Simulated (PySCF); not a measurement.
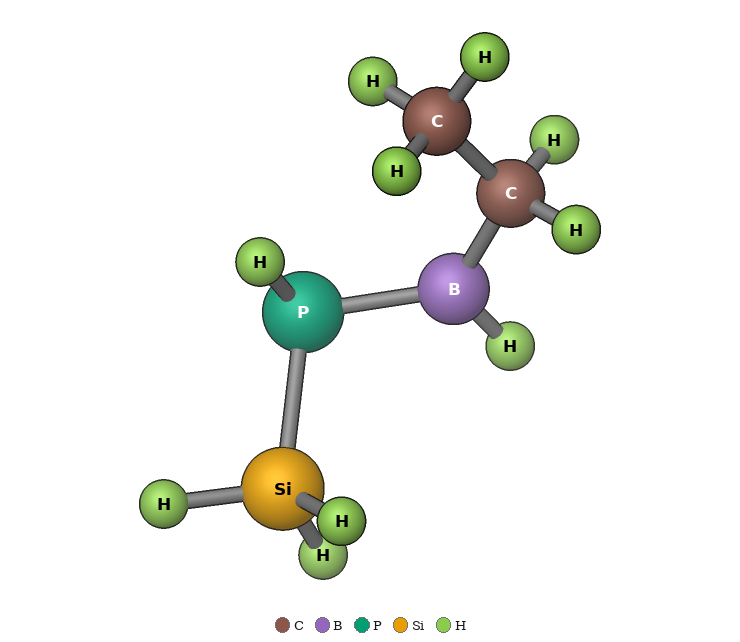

The computed structure is the end point of a GFN2-xTB optimisation. No frequency run is at hand to confirm it as a minimum. Level of theory: CAM-B3LYP/def2-SVPD, gas phase (PySCF 2.14.0). Excitations: vertical, linear response.

Q: Give the LUMO energy (Kohn–Sham orbital) at this level.

A: −0.26 eV.

Q: Estimate the dipole moment.

A: 0.86 D.

Q: Estimate the lowest vertical singlet excitation.

A: 4.97 eV.

Q: Give the brightest of the 8 lowest singlets at this level.

A: 6.56 eV.

The geometry is semi-empirical. Around B, P, Si such bond lengths and angles can be off by a tenth of an ångström or more and by several degrees, and values that hang on the shape move with them.

The TDDFT CAM-B3LYP/def2-SVPD run behind this (15 atoms in its input) took 47 s on one thread (processor not recorded).
